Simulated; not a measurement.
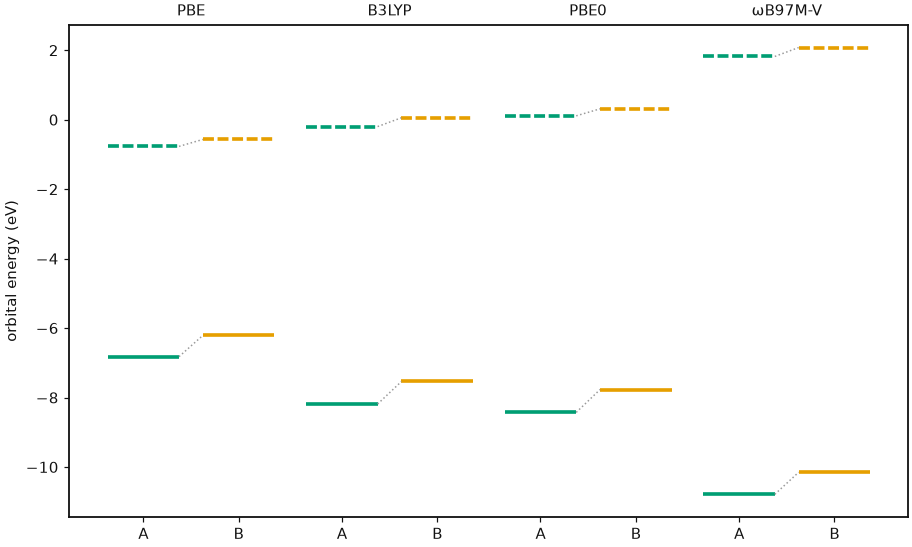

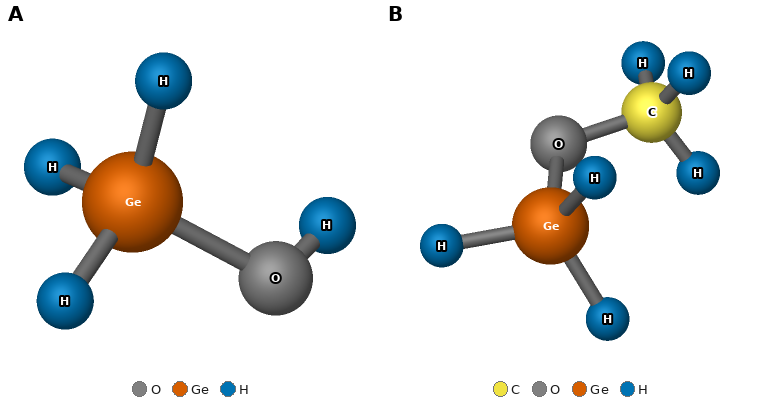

One change: A, GeH₄O (SMILES [OH][GeH3]), becomes B, CH₆GeO (SMILES C[O][GeH3]). H on O is replaced by CH₃. HOMO (solid) and LUMO (dashed) computed in def2-TZVPP at PBE0-D4/def2-TZVP geometries, both minima by their frequencies, gas phase. Empty levels above zero depend strongly on the basis.

Q: What does the change do to HOMO and LUMO?

A: PBE: the HOMO rises by 0.61 eV, the LUMO rises by 0.20 eV, and the separation goes from 6.05 to 5.64 eV. B3LYP: the HOMO rises by 0.65 eV, the LUMO rises by 0.25 eV, and the separation goes from 7.99 to 7.59 eV. PBE0: the HOMO rises by 0.66 eV, the LUMO rises by 0.20 eV, and the separation goes from 8.54 to 8.08 eV. ωB97M-V: the HOMO rises by 0.64 eV, the LUMO rises by 0.26 eV, and the separation goes from 12.61 to 12.23 eV.

Q: Do the functionals agree on the effect?

A: They agree on the direction for both levels; the HOMO shift lies between 0.61 and 0.66 eV and the LUMO shift between 0.20 and 0.26 eV, while the separations themselves differ by up to 6.6 eV between functionals.
